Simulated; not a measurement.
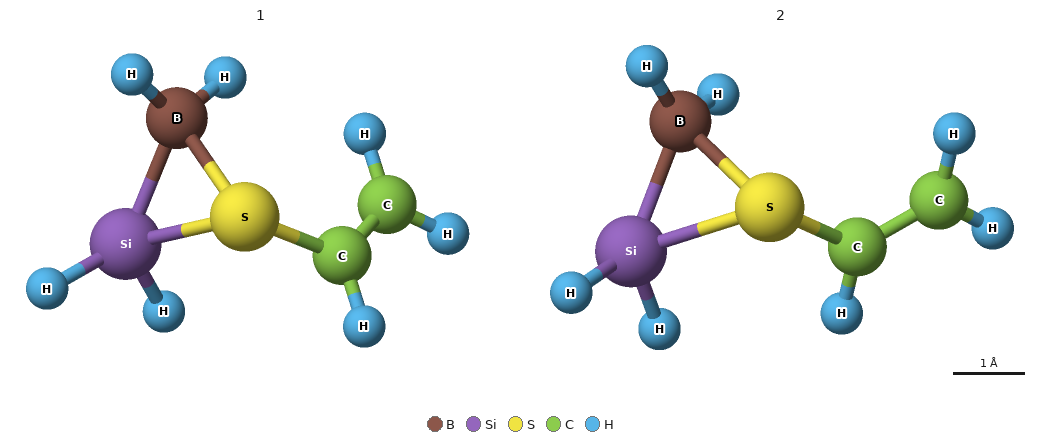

Two geometries of C$_{2}$H$_{7}$BSSi, drawn at one scale. One is the start of a relaxation, the other its converged end. Style: ball-and-stick. Shown at a tilt.

Computed with RKS PBE0-D4/def2-TZVP. Set-up: force threshold 0.005 eV/Å; at most 150 steps.

### Which of the two is the end point?

Structure 1 is the relaxed one. The start comes from PBE-D4/def2-SVP. Over 25 geometry steps the energy falls by 0.143 eV. The largest force component goes from 0.52 to 0.0016 eV/Å. The largest move after the best rigid fit is that of an H atom, 1.49 Å. By element the largest moves are H 1.49 Å, C 0.56 Å, Si 0.33 Å, B 0.32 Å, S 0.25 Å. Among the contacts that change: B–S 2.055 → 1.999 Å, S–Si 2.291 → 2.248 Å, C–S 1.791 → 1.767 Å, H–Si 1.506 → 1.483 Å. Bond angles that change, for instance: S–C–C 121.7° → 125.3°, S–C–H 116.0° → 112.6°, S–B–H 110.7° → 114.1°. Among other motions, torsion angles change about C–S by about 65°. The run took 77 s on 4 threads of Intel Xeon Platinum 8488C, with other jobs on the host.
